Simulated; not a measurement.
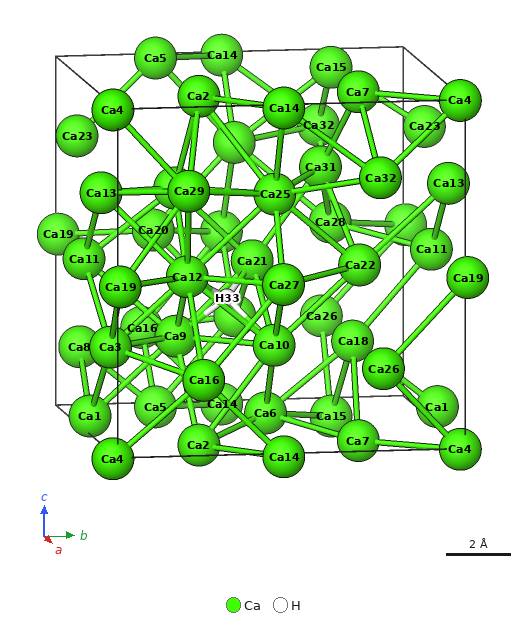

The starting structure (ball-and-stick view of the cell of the calculation, seen slightly off an axis; atoms are numbered from 1 in the order of the input). An atom can appear more than once, as a periodic image.

**Run report: Ca32H, molecular dynamics (part 1 of 3)**

Ca32H (defect cell, 33 atoms in the cell), computed with DFT PBEsol, scalar-relativistic, plane waves, PAW, no spin polarisation.

One setting was made poor on purpose. It belongs to a series of runs on one base structure; here: dynamics from the last frame of the run before. Figures and captions count atoms from 1; the log counts them from 0 in places.

## The input
```yaml
crystal:
  lattice:
    - [11.16, 0.0, 0.0]
    - [0.0, 11.16, 0.0]
    - [0.0, 0.0, 11.16]
  atoms:
    - { symbol: Ca, position: [0.49000767, 0.01133022, 0.04259347] }
    - { symbol: Ca, position: [0.72628984, 0.28262415, -0.01235063] }
    - { symbol: Ca, position: [0.74857157, 0.02428257, 0.27882872] }
    - { symbol: Ca, position: [-0.03659368, -0.00731136, -0.00769582] }
    - { symbol: Ca, position: [0.21414479, 0.2490956, 0.02062898] }
    - { symbol: Ca, position: [0.48645504, 0.51715653, 0.03707161] }
    - { symbol: Ca, position: [0.74175556, 0.73866176, -0.00947747] }
    - { symbol: Ca, position: [0.22340209, 0.02918145, 0.20036237] }
    - { symbol: Ca, position: [0.54620784, 0.24825135, 0.273681] }
    - { symbol: Ca, position: [0.74993688, 0.49466643, 0.27169665] }
    - { symbol: Ca, position: [0.48075625, -0.0043691, 0.49264869] }
    - { symbol: Ca, position: [0.76683488, 0.24170191, 0.47758853] }
    - { symbol: Ca, position: [0.72433999, 0.00117247, 0.71837009] }
    - { symbol: Ca, position: [-0.00877768, 0.47941042, -0.01108383] }
    - { symbol: Ca, position: [0.24412367, 0.74899185, -0.01475317] }
    - { symbol: Ca, position: [0.00522492, 0.24658091, 0.21653714] }
    - { symbol: Ca, position: [0.21503586, 0.47722151, 0.27547215] }
    - { symbol: Ca, position: [0.49597005, 0.76598028, 0.2379157] }
    - { symbol: Ca, position: [0.00400437, 0.00670815, 0.49044761] }
    - { symbol: Ca, position: [0.20333682, 0.24447537, 0.52617155] }
    - { symbol: Ca, position: [0.49192265, 0.477688, 0.4755728] }
    - { symbol: Ca, position: [0.74996651, 0.74085551, 0.49524316] }
    - { symbol: Ca, position: [0.26713161, 0.01366577, 0.81182218] }
    - { symbol: Ca, position: [0.53643333, 0.24682167, 0.69717181] }
    - { symbol: Ca, position: [0.79962345, 0.48782709, 0.71270621] }
    - { symbol: Ca, position: [0.00377306, 0.76414441, 0.23574813] }
    - { symbol: Ca, position: [-0.01078976, 0.47897195, 0.48244908] }
    - { symbol: Ca, position: [0.23381451, 0.74852061, 0.5403138] }
    - { symbol: Ca, position: [-0.02856445, 0.20959342, 0.75460678] }
    - { symbol: Ca, position: [0.19045786, 0.48015491, 0.76891554] }
    - { symbol: Ca, position: [0.51635262, 0.66993149, 0.74317259] }
    - { symbol: Ca, position: [0.00684174, 0.7548661, 0.78370052] }
    - { symbol: H, position: [0.63179703, 0.37977164, 0.39281603] }
basis:
  ecutwfc: 420.0
kpoints:
  mp_grid: { grid: [1, 1, 1] }
hamiltonian:
  xc: pbesol
scf:
  occupations: { method: fermi_dirac, width: 0.05 }
  lower_state_search: "off"
  max_iter: 81
md:
  timestep: 0.75
  n_steps: 200
  ensemble: nvt_langevin
  temperature: 2100.0
  initial_velocities: maxwell_boltzmann
  seed: 710849
  friction: 1.0
```

Machine: 4 threads of Intel Xeon (Sapphire Rapids), 16 GiB of memory available, shared host.

Command:
```bash
dft run input.yaml --threads 4 --pin off --max-ram 10240MiB --backend cpu --events-out ev --progress --plain --runs-dir out
```

## Log
```
Warning: md: disabling space-group detection — thermal motion breaks the input geometry's symmetry, so no spatial operation reduces the k-mesh or symmetrises the density; time reversal is kept, so that k and −k are solved as one point where they differ and the mesh holds both, and exact exchange and, on two spinor components, a DFT+U term hold to it where the run has them: on two components no moment then forms, and a state that bears one, which a typed moment (crystal.atoms[].spin; refused beside efield: under a hybrid functional) reaches, can lie lower, under hf by electronvolts; crystal.symmetry.detect: false (a key that needs symmetry detection or time reversal refuses this as the deck is read) with time_reversal: false beside it drops time reversal too
Engine: dft, x86_64-unknown-linux-gnu
Pseudopotentials: kind: paw
Pseudopotential: Ca, paw, valence charge 10, recommended cutoff 420 eV (normal), Ca.paw
Pseudopotential: H, paw, valence charge 1, recommended cutoff 420 eV (normal), H.paw
Functional definition: PBEsol
  exchange = pbesol_x
  correlation = pbesol_c
Crystal: 33 atoms, lattice volume = 1389.929 Å³
Basis set: ecut = 420 eV, 27201 PW (Γ), exchange–correlation on 150×150×150 points (8 copies of the dense FFT grid, shifted against one another)
Bands: 194, of which v1, the nominal top of the filled ones, is band 161 counted from 1 (160 counted from 0)
Symmetry: 1 space group operations
k-points: 1
Non-local potential: Ca, projectors of the file, l = 0: 3, l = 1: 2, l = 2: 2
Non-local potential: H, projectors of the file, l = 0: 2, l = 1: 1
PAW form: soft (Blöchl's): semilocal exchange-correlation on the pseudo side does not see the compensation charge
PAW frozen core: Ca, regenerated for the run's functional, and the local potential with it (the file was generated under x = pbe(κ = 0.804, μ = 0.2195149727645171), c = pbe(β = 0.06672455060314922))
PAW one-centre angular grid: Ca, 110 points (default); XC on 64 Gauss nodes
PAW one-centre angular grid: H, 110 points (default); XC on 64 Gauss nodes
Initial density: superposition of atomic densities (neutral atoms: chi_scale 0, normalization atom), corrected by the library's trained network
Initial wavefunctions: pseudopotential atomic-orbital guess
Functional: x = pbesol(κ = 0.804, μ = 0.12345679012345678), c = pbesol(β = 0.046)
SCF iter   1: F=—  HF=-57413.705216 eV  |F-HF|=—  |Δ(HF+E_count)|=         —  Δρ=3.77e-3  dr2=1.04e0  ethr=1.77e-3  ⟨swp⟩=12.0  Hψ=1089  notcnv=0
preconditioner: auto → Kerker (q_TF=auto, 2.137 Å⁻¹)  [metal: Δε(μ)=0.032 eV  Ē_g=2.164 eV  σ=0.050 eV  W_gap=0.16  n_scr=250 (ndim 8)  ℏωp=8.0 eV  f_vac=0.000  D(μ)=34.01/eV (n_scr^D=202)]
SCF iter   2: F=—  HF=-57413.675386 eV  |F-HF|=—  |Δ(HF+E_count)|=   2.98e-2  Δρ=2.17e-3  dr2=3.67e-1  ethr=3.25e-4  ⟨swp⟩=3.0  Hψ=248  notcnv=0
SCF iter   3: F=—  HF=-57413.623879 eV  |F-HF|=—  |Δ(HF+E_count)|=   5.15e-2  Δρ=6.79e-4  dr2=3.05e-2  ethr=1.14e-4  ⟨swp⟩=2.0  Hψ=252  notcnv=0
SCF iter   4: F=—  HF=-57413.619568 eV  |F-HF|=—  |Δ(HF+E_count)|=   4.31e-3  Δρ=2.38e-4  dr2=3.14e-3  ethr=9.49e-6  ⟨swp⟩=2.0  Hψ=210  notcnv=0
SCF iter   5: F=—  HF=-57413.619165 eV  |F-HF|=—  |Δ(HF+E_count)|=   4.03e-4  Δρ=7.89e-5  dr2=2.90e-4  ethr=9.78e-7  ⟨swp⟩=2.0  Hψ=229  notcnv=0
SCF iter   6: F=—  HF=-57413.619146 eV  |F-HF|=—  |Δ(HF+E_count)|=   1.88e-5  Δρ=2.34e-5  dr2=2.69e-5  ethr=9.04e-8  ⟨swp⟩=3.0  Hψ=222  notcnv=0
SCF iter   7: F=—  HF=-57413.617247 eV  |F-HF|=—  |Δ(HF+E_count)|=   1.90e-3  Δρ=7.73e-6  dr2=2.57e-6  ethr=8.38e-9  ⟨swp⟩=2.0  Hψ=256  notcnv=0
SCF iter   8: F=—  HF=-57413.617247 eV  |F-HF|=—  |Δ(HF+E_count)|=   3.23e-7  Δρ=2.32e-6  dr2=1.95e-7  ethr=7.99e-10  ⟨swp⟩=3.0  Hψ=271  notcnv=0
SCF iter   9: F=-57413.617247 eV  HF=-57413.617247 eV  |F-HF|=7.86e-9  |Δ(HF+E_count)|=   2.27e-8  Δρ=7.79e-7  dr2=1.93e-8  ethr=1.03e-11  ⟨swp⟩=5.0  Hψ=666  notcnv=0
SCF 1 converged in 9 iterations: F = -57413.617247 eV  dr2 = 1.93e-8
  greatest PAW one-centre occupation: 0.996 electrons in one spin orbital (limit 2), on the Ca atom at site 4 (counted from 0), in its partial waves of l = 0
md step     0: t =     0.00 fs  T =  2036.4 K  F+E_penalty+E_count = -57413.61724696 eV  E_kin = 8.686272 eV  (9 SCF iters)
Initial density: handed on by an earlier stage of this run
Initial wavefunctions: those handed on with the density
iter 1 solved again at ethr=2.06e-6 eV; its pass at ethr=3.10e-3 eV (dr2=6.60e-3 eV) is discarded
SCF iter   1: F=—  HF=-57413.628896 eV  |F-HF|=—  |Δ(HF+E_count)|=         —  Δρ=4.80e-4  dr2=8.88e-3  ethr=2.06e-6  ⟨swp⟩=3.0  Hψ=1000  notcnv=0
preconditioner: auto → Kerker (q_TF=auto, 2.137 Å⁻¹)  [metal: Δε(μ)=0.031 eV  Ē_g=2.137 eV  σ=0.050 eV  W_gap=0.15  n_scr=250 (ndim 8)  ℏωp=8.0 eV  f_vac=0.000  D(μ)=36.48/eV (n_scr^D=250)]
SCF iter   2: F=—  HF=-57413.627873 eV  |F-HF|=—  |Δ(HF+E_count)|=   1.02e-3  Δρ=2.66e-4  dr2=2.54e-3  ethr=2.06e-6  ⟨swp⟩=2.0  Hψ=221  notcnv=0
SCF iter   3: F=—  HF=-57413.627416 eV  |F-HF|=—  |Δ(HF+E_count)|=   4.57e-4  Δρ=3.55e-5  dr2=4.34e-5  ethr=7.92e-7  ⟨swp⟩=2.0  Hψ=228  notcnv=0
SCF iter   4: F=—  HF=-57413.627447 eV  |F-HF|=—  |Δ(HF+E_count)|=   3.11e-5  Δρ=1.17e-5  dr2=5.44e-6  ethr=1.35e-8  ⟨swp⟩=2.0  Hψ=239  notcnv=0
SCF iter   5: F=—  HF=-57413.625525 eV  |F-HF|=—  |Δ(HF+E_count)|=   1.92e-3  Δρ=3.77e-6  dr2=4.23e-7  ethr=1.69e-9  ⟨swp⟩=2.0  Hψ=255  notcnv=0
SCF iter   6: F=—  HF=-57413.625525 eV  |F-HF|=—  |Δ(HF+E_count)|=   7.23e-8  Δρ=1.14e-6  dr2=4.70e-8  ethr=1.32e-10  ⟨swp⟩=2.0  Hψ=318  notcnv=0
SCF iter   7: F=-57413.625525 eV  HF=-57413.625525 eV  |F-HF|=1.78e-9  |Δ(HF+E_count)|=   5.79e-9  Δρ=3.57e-7  dr2=3.59e-9  ethr=1.03e-11  ⟨swp⟩=5.0  Hψ=556  notcnv=0
SCF 2 converged in 7 iterations: F = -57413.625525 eV  dr2 = 3.59e-9
md step     1: t =     0.75 fs  T =  2222.7 K  F+E_penalty+E_count = -57413.62552510 eV  E_kin = 9.481122 eV  (7 SCF iters)
[... from here on the SCF iterations and repeated set-up lines of each step are left out, up to the last step ...]
SCF 3 converged in 7 iterations: F = -57413.629254 eV  dr2 = 6.52e-9
md step     2: t =     1.50 fs  T =  1995.6 K  F+E_penalty+E_count = -57413.62925371 eV  E_kin = 8.512404 eV  (7 SCF iters)
md step     3: t =     2.25 fs  T =  1963.5 K  F+E_penalty+E_count = -57413.60161247 eV  E_kin = 8.375418 eV  (7 SCF iters)
md step     4: t =     3.00 fs  T =  1743.0 K  F+E_penalty+E_count = -57413.56952162 eV  E_kin = 7.434812 eV  (7 SCF iters)
md step     5: t =     3.75 fs  T =  2706.5 K  F+E_penalty+E_count = -57413.54969016 eV  E_kin = 11.544755 eV  (6 SCF iters)
md step     6: t =     4.50 fs  T =  2101.2 K  F+E_penalty+E_count = -57413.54992493 eV  E_kin = 8.962843 eV  (6 SCF iters)
md step     7: t =     5.25 fs  T =  2239.9 K  F+E_penalty+E_count = -57413.57094691 eV  E_kin = 9.554282 eV  (6 SCF iters)
md step     8: t =     6.00 fs  T =  2354.3 K  F+E_penalty+E_count = -57413.57379655 eV  E_kin = 10.042251 eV  (7 SCF iters)
md step     9: t =     6.75 fs  T =  2304.1 K  F+E_penalty+E_count = -57413.55259607 eV  E_kin = 9.828381 eV  (6 SCF iters)
md step    10: t =     7.50 fs  T =  2051.5 K  F+E_penalty+E_count = -57413.52462610 eV  E_kin = 8.750906 eV  (7 SCF iters)
md step    11: t =     8.25 fs  T =  2058.9 K  F+E_penalty+E_count = -57413.50694047 eV  E_kin = 8.782519 eV  (6 SCF iters)
md step    12: t =     9.00 fs  T =  2063.1 K  F+E_penalty+E_count = -57413.50653845 eV  E_kin = 8.800382 eV  (6 SCF iters)
md step    13: t =     9.75 fs  T =  2031.1 K  F+E_penalty+E_count = -57413.51721161 eV  E_kin = 8.663779 eV  (6 SCF iters)
md step    14: t =    10.50 fs  T =  2917.1 K  F+E_penalty+E_count = -57413.53391186 eV  E_kin = 12.443113 eV  (6 SCF iters)
md step    15: t =    11.25 fs  T =  2193.7 K  F+E_penalty+E_count = -57413.54208383 eV  E_kin = 9.357369 eV  (6 SCF iters)
md step    16: t =    12.00 fs  T =  1838.8 K  F+E_penalty+E_count = -57413.53738870 eV  E_kin = 7.843408 eV  (6 SCF iters)
md step    17: t =    12.75 fs  T =  1735.7 K  F+E_penalty+E_count = -57413.53137196 eV  E_kin = 7.403583 eV  (6 SCF iters)
md step    18: t =    13.50 fs  T =  2190.8 K  F+E_penalty+E_count = -57413.56445276 eV  E_kin = 9.345092 eV  (6 SCF iters)
md step    19: t =    14.25 fs  T =  2238.2 K  F+E_penalty+E_count = -57413.59040126 eV  E_kin = 9.547159 eV  (6 SCF iters)
md step    20: t =    15.00 fs  T =  2308.8 K  F+E_penalty+E_count = -57413.59958594 eV  E_kin = 9.848372 eV  (7 SCF iters)
md step    21: t =    15.75 fs  T =  2749.1 K  F+E_penalty+E_count = -57413.60853984 eV  E_kin = 11.726351 eV  (7 SCF iters)
md step    22: t =    16.50 fs  T =  2078.8 K  F+E_penalty+E_count = -57413.60064537 eV  E_kin = 8.867162 eV  (6 SCF iters)
md step    23: t =    17.25 fs  T =  1946.9 K  F+E_penalty+E_count = -57413.56577124 eV  E_kin = 8.304859 eV  (6 SCF iters)
md step    24: t =    18.00 fs  T =  2019.4 K  F+E_penalty+E_count = -57413.55400809 eV  E_kin = 8.614068 eV  (7 SCF iters)
md step    25: t =    18.75 fs  T =  1900.5 K  F+E_penalty+E_count = -57413.55559998 eV  E_kin = 8.106545 eV  (6 SCF iters)
md step    26: t =    19.50 fs  T =  2121.7 K  F+E_penalty+E_count = -57413.53323104 eV  E_kin = 9.050103 eV  (6 SCF iters)
md step    27: t =    20.25 fs  T =  1832.0 K  F+E_penalty+E_count = -57413.49797428 eV  E_kin = 7.814470 eV  (6 SCF iters)
md step    28: t =    21.00 fs  T =  2042.5 K  F+E_penalty+E_count = -57413.49123760 eV  E_kin = 8.712453 eV  (7 SCF iters)
md step    29: t =    21.75 fs  T =  2177.9 K  F+E_penalty+E_count = -57413.52475367 eV  E_kin = 9.289802 eV  (6 SCF iters)
md step    30: t =    22.50 fs  T =  1870.4 K  F+E_penalty+E_count = -57413.55265242 eV  E_kin = 7.978554 eV  (7 SCF iters)
md step    31: t =    23.25 fs  T =  2422.5 K  F+E_penalty+E_count = -57413.56818537 eV  E_kin = 10.333233 eV  (6 SCF iters)
md step    32: t =    24.00 fs  T =  2223.1 K  F+E_penalty+E_count = -57413.54506252 eV  E_kin = 9.482837 eV  (6 SCF iters)
md step    33: t =    24.75 fs  T =  1931.3 K  F+E_penalty+E_count = -57413.47983102 eV  E_kin = 8.237961 eV  (6 SCF iters)
md step    34: t =    25.50 fs  T =  2273.0 K  F+E_penalty+E_count = -57413.39171278 eV  E_kin = 9.695673 eV  (6 SCF iters)
md step    35: t =    26.25 fs  T =  1864.0 K  F+E_penalty+E_count = -57413.36253749 eV  E_kin = 7.951120 eV  (6 SCF iters)
md step    36: t =    27.00 fs  T =  2295.5 K  F+E_penalty+E_count = -57413.36178062 eV  E_kin = 9.791792 eV  (6 SCF iters)
md step    37: t =    27.75 fs  T =  1895.8 K  F+E_penalty+E_count = -57413.33479906 eV  E_kin = 8.086808 eV  (6 SCF iters)
md step    38: t =    28.50 fs  T =  2634.3 K  F+E_penalty+E_count = -57413.32141509 eV  E_kin = 11.236808 eV  (6 SCF iters)
md step    39: t =    29.25 fs  T =  2554.6 K  F+E_penalty+E_count = -57413.31606024 eV  E_kin = 10.896794 eV  (6 SCF iters)
md step    40: t =    30.00 fs  T =  2012.0 K  F+E_penalty+E_count = -57413.31723583 eV  E_kin = 8.582447 eV  (6 SCF iters)
md step    41: t =    30.75 fs  T =  2149.7 K  F+E_penalty+E_count = -57413.32305947 eV  E_kin = 9.169913 eV  (6 SCF iters)
md step    42: t =    31.50 fs  T =  2287.7 K  F+E_penalty+E_count = -57413.32560836 eV  E_kin = 9.758283 eV  (6 SCF iters)
md step    43: t =    32.25 fs  T =  2550.5 K  F+E_penalty+E_count = -57413.33210548 eV  E_kin = 10.879200 eV  (6 SCF iters)
md step    44: t =    33.00 fs  T =  2074.0 K  F+E_penalty+E_count = -57413.34640938 eV  E_kin = 8.846832 eV  (6 SCF iters)
md step    45: t =    33.75 fs  T =  2017.9 K  F+E_penalty+E_count = -57413.37142708 eV  E_kin = 8.607713 eV  (6 SCF iters)
md step    46: t =    34.50 fs  T =  2074.0 K  F+E_penalty+E_count = -57413.41296038 eV  E_kin = 8.846745 eV  (6 SCF iters)
md step    47: t =    35.25 fs  T =  2297.4 K  F+E_penalty+E_count = -57413.45971236 eV  E_kin = 9.799938 eV  (6 SCF iters)
md step    48: t =    36.00 fs  T =  1849.3 K  F+E_penalty+E_count = -57413.48538687 eV  E_kin = 7.888262 eV  (6 SCF iters)
md step    49: t =    36.75 fs  T =  1830.2 K  F+E_penalty+E_count = -57413.48598237 eV  E_kin = 7.806688 eV  (7 SCF iters)
md step    50: t =    37.50 fs  T =  2032.7 K  F+E_penalty+E_count = -57413.48488781 eV  E_kin = 8.670549 eV  (7 SCF iters)
md step    51: t =    38.25 fs  T =  1428.8 K  F+E_penalty+E_count = -57413.51667807 eV  E_kin = 6.094645 eV  (6 SCF iters)
md step    52: t =    39.00 fs  T =  1848.2 K  F+E_penalty+E_count = -57413.57086646 eV  E_kin = 7.883704 eV  (6 SCF iters)
md step    53: t =    39.75 fs  T =  1758.2 K  F+E_penalty+E_count = -57413.60206832 eV  E_kin = 7.499852 eV  (6 SCF iters)
md step    54: t =    40.50 fs  T =  1803.3 K  F+E_penalty+E_count = -57413.61428474 eV  E_kin = 7.692210 eV  (6 SCF iters)
md step    55: t =    41.25 fs  T =  2029.5 K  F+E_penalty+E_count = -57413.59953137 eV  E_kin = 8.657039 eV  (6 SCF iters)
md step    56: t =    42.00 fs  T =  1648.8 K  F+E_penalty+E_count = -57413.54814608 eV  E_kin = 7.032940 eV  (7 SCF iters)
md step    57: t =    42.75 fs  T =  2080.2 K  F+E_penalty+E_count = -57413.52224441 eV  E_kin = 8.873250 eV  (6 SCF iters)
md step    58: t =    43.50 fs  T =  2702.4 K  F+E_penalty+E_count = -57413.50662545 eV  E_kin = 11.527251 eV  (6 SCF iters)
```

Cost: the PBEsol dynamics run behind this (33 atoms in its input) needed 7.9 min on 4 threads of Intel Xeon Platinum 8488C (Sapphire Rapids). The machine was shared with other jobs. The program was a development build.
